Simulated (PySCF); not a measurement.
Tb⁺: atomic calculation

System: Tb⁺, configuration 1s2 2s2 2p6 3s2 3p6 3d10 4s2 4p6 4d10 4f10 5s2 5p6, multiplicity 5.
Method: unrestricted r2SCANh, ANO-RCC-VTZP, spin-free X2C-1e, Gaussian nucleus (PySCF).

Input:
```python
from pyscf import gto, scf, dft, mp, cc
import basis_set_exchange as bse
mol = gto.M(atom="Tb 0 0 0", charge=1, spin=4, symmetry="D2h",
            basis=gto.basis.parse(bse.get_basis("ANO-RCC-VTZP", elements=["Tb"], fmt="nwchem")),
            nucmod="G")
mf = dft.UKS(mol, xc="HYB_MGGA_XC_R2SCANH").sfx2c1e()
mf.irrep_nelec = {'Ag': (9, 9), 'B1g': (2, 2), 'B2g': (2, 2), 'B3g': (2, 2), 'Au': (1, 0), 'B1u': (6, 4), 'B2u': (6, 6), 'B3u': (6, 5)}
mf.kernel()
```

The script is an equivalent of what the driver set up; the driver started from orbitals of its own, so the log can be shorter than this script's would be, and it computed the properties (radii, ⟨L²⟩, response) afterwards. It held the occupations shell by shell, which the script's counts by irreducible representation don't always enforce.

Log (extracts):
```
damping factor = 0
level_shift factor = 0
DIIS = <class 'pyscf.scf.diis.CDIIS'>
diis_start_cycle = 1
diis_space = 10
diis_damp = 0
SCF conv_tol = 1e-09
SCF conv_tol_grad = None
number electrons alpha = 34  beta = 30
XC functionals = HYB_MGGA_XC_R2SCANH
    M. Bursch, H. Neugebauer, S. Ehlert, and S. Grimme.,  J. Chem. Phys. 156, 134105 (2022)
cycle= 1 E= -11707.6180781368  delta_E= 0.019  |g|= 0.65  |ddm|= 0.383
cycle= 2 E= -11707.3189108183  delta_E= 0.299  |g|= 1.76  |ddm|= 0.572
cycle= 3 E= -11707.6680741585  delta_E= -0.349  |g|= 0.0718  |ddm|= 0.373
cycle= 4 E= -11707.6690395895  delta_E= -0.000965  |g|= 0.0166  |ddm|= 0.0799
cycle= 5 E= -11707.66923501  delta_E= -0.000195  |g|= 0.00846  |ddm|= 0.0846
cycle= 6 E= -11707.6694355093  delta_E= -0.0002  |g|= 0.0206  |ddm|= 0.089
cycle= 7 E= -11707.6691696351  delta_E= 0.000266  |g|= 0.00911  |ddm|= 0.12
cycle= 8 E= -11707.6691390313  delta_E= 3.06e-05  |g|= 0.0145  |ddm|= 0.0986
cycle= 9 E= -11707.6692179491  delta_E= -7.89e-05  |g|= 0.0101  |ddm|= 0.0516
cycle= 10 E= -11707.6690784246  delta_E= 0.00014  |g|= 0.0248  |ddm|= 0.0954
cycle= 11 E= -11707.6691704594  delta_E= -9.2e-05  |g|= 0.00894  |ddm|= 0.0285
cycle= 12 E= -11707.6691866711  delta_E= -1.62e-05  |g|= 0.00525  |ddm|= 0.0166
cycle= 13 E= -11707.6691765544  delta_E= 1.01e-05  |g|= 0.00728  |ddm|= 0.0169
cycle= 14 E= -11707.6691784843  delta_E= -1.93e-06  |g|= 0.00423  |ddm|= 0.0199
cycle= 15 E= -11707.6691799988  delta_E= -1.51e-06  |g|= 0.000124  |ddm|= 0.0155
cycle= 16 E= -11707.6691800411  delta_E= -4.22e-08  |g|= 6.03e-05  |ddm|= 0.00154
cycle= 17 E= -11707.66918005  delta_E= -8.91e-09  |g|= 6.35e-05  |ddm|= 0.000521
cycle= 18 E= -11707.6691800097  delta_E= 4.03e-08  |g|= 4.39e-05  |ddm|= 0.00164
cycle= 19 E= -11707.6691799876  delta_E= 2.21e-08  |g|= 3.54e-05  |ddm|= 0.00168
cycle= 20 E= -11707.6691799862  delta_E= 1.34e-09  |g|= 2.65e-05  |ddm|= 0.000526
cycle= 21 E= -11707.669179986  delta_E= 1.75e-10  |g|= 2.51e-06  |ddm|= 0.000162
converged SCF energy = -11707.669179986  <S^2> = 6.0075915  2S+1 = 5.0030357
```

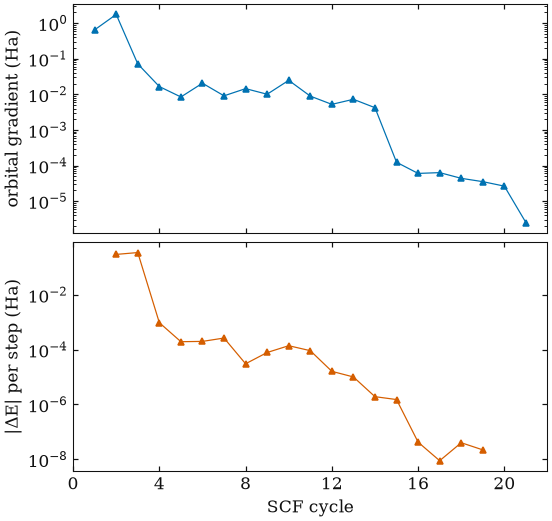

Figure 1. Convergence: orbital gradient and change of the energy from step to step (the smallest changes aren't drawn) against the SCF cycle. The residual falls unevenly and jumps up by a factor of two or more 3 times on the way down. It goes from 0.65 to 2.5×10⁻⁶ in 21 steps.

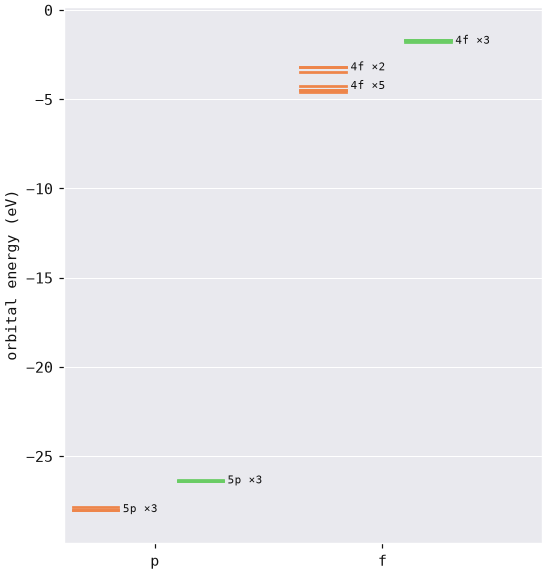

Figure 2. Orbital energies of the mean field, from the top down to −28.0 eV, by angular momentum, α spin at the left of each column and β at the right; ×n counts the orbitals under one label. Empty levels that the record names by l alone aren't drawn. The highest filled orbital is 4f β at −1.67 eV, the lowest empty one s α at −6.03 eV.

Results in brief:

- outcome: converged
- total energy: −11707.6692 hartree
- ⟨S²⟩: 6.008
- ⟨L²⟩: 34.10
- SCF iterations: 21
- hardware: 1 CPU thread, shared host
- CPU time: 27 s (integrals apart)

Notes:

The driver held the occupations shell by shell, and empty s and d levels lie below the filled 4f. This is not the ground configuration of the species. ⟨L²⟩ departs from that of the intended term, so the determinant mixes terms.
